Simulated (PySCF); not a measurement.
**CH9ClNOSi3 (SMILES [O][Si](Cl)(C[SiH3])N[SiH3]) (doublet): density, localisation and related maps**

The calculation's input:

```
{"job": {"kind": "epr"}, "charge": 0, "multiplicity": 2}
Si     0.093193    -0.324230     0.881231
N      1.746384    -0.621064     0.460282
Si     2.764499     0.324885    -0.612890
C     -1.074714    -0.132909    -0.536785
Si    -2.862857     0.279349    -0.085929
Cl    -0.517466    -1.919347     2.047929
O      0.286040     1.065285     1.768878
H      2.225543    -1.239683     1.113164
H      1.856833     1.197068    -1.409934
H      3.748820     1.160552     0.135112
H      3.517974    -0.588109    -1.523904
H     -1.068219    -1.068251    -1.122295
H     -0.690924     0.673604    -1.185168
H     -2.908698     1.531070     0.727525
H     -3.469183    -0.835024     0.699294
H     -3.658541     0.485068    -1.334053
```

Command:

```sh
OMP_NUM_THREADS=1 python cluster_run.py task.json out
```

Geometry: PBE0-D3(BJ)/def2-SVP.

Level of theory: PySCF 2.14.0, density-fitted response routines, UKS B3LYP, IGLO-III on C Cl N O Si, pcH-1 on H, non-relativistic, mean-field spin-orbit, GIAO.

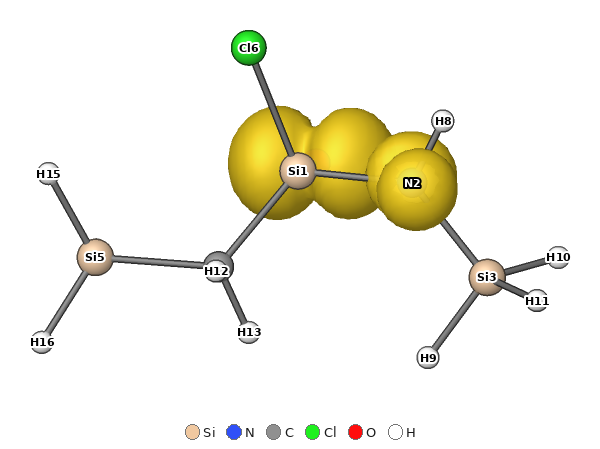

Figure 1. Isosurfaces of the spin density at +0.03 (yellow) and −0.03 e/Å³ (cyan), seen across its widest extent.

> Where is the unpaired spin?

The unpaired spin (1 electron) lies mostly on O7 (about 0.8) and N2 (about 0.2), in electrons by Hirshfeld's partition.

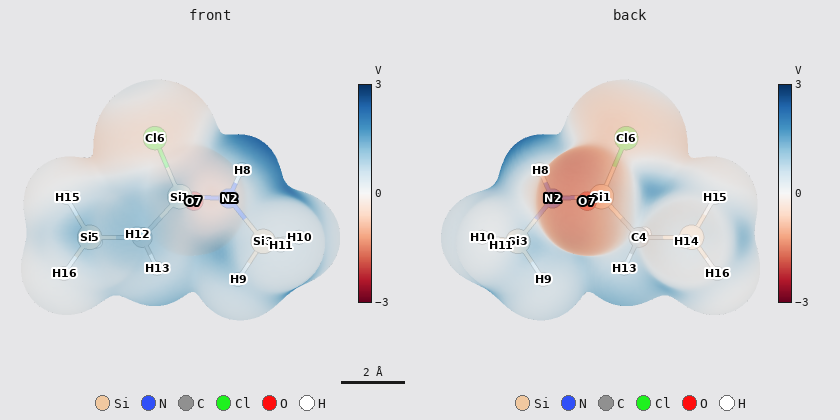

Figure 2. The molecular electrostatic potential painted on the density surface at 0.002 e/bohr³, seen from the front and from behind; the colour scale runs from red (negative) to blue (positive).

> Describe the electrostatic potential map.

The most negative region (about −1.5 V) lies over O7, the most positive (about +2.2 V) over Si3 and H8. Cl6 shows a σ-hole: about +0.2 V at the tip opposite its bond, against about −0.3 V on its flanks. O7 is a likely acceptor of a hydrogen bond.

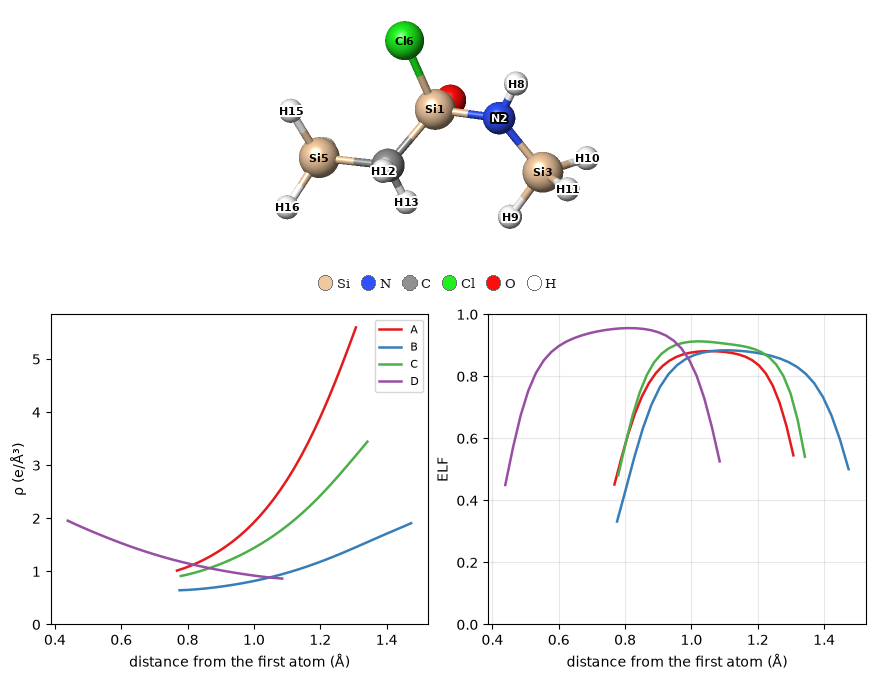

Figure 3. Electron density and ELF along straight lines between neighbouring atoms. The curves leave out the atomic cores. The structure is drawn too.

> Which curve belongs to which contact (C–Si, Si–Cl, Si–N and Si–O)? The first atom named is at distance zero.

Curve A: Si–O (1.66 Å): ρ at the midpoint is about 1.2 e/Å³; the ELF peaks at about 0.90 between the atoms (a shared but strongly polarised pair). Curve B: Si–Cl (2.07 Å): ρ at the midpoint is about 0.87 e/Å³; the ELF peaks at about 0.90 between the atoms: a shared but strongly polarised pair. Curve C: Si–N (1.73 Å): ρ at the midpoint is about 1.1 e/Å³; the ELF peaks at about 0.90 between the atoms; a shared but strongly polarised pair. Curve D: C–Si (1.85 Å): ρ at the midpoint is about 0.99 e/Å³; the ELF peaks at about 0.95 between the atoms: a covalent bond.

Cost: the PySCF run behind this (16 atoms in its input) took 4 min on one thread of Arm Neoverse V1, with a peak memory of 1.6 GiB. The host was shared with other jobs.
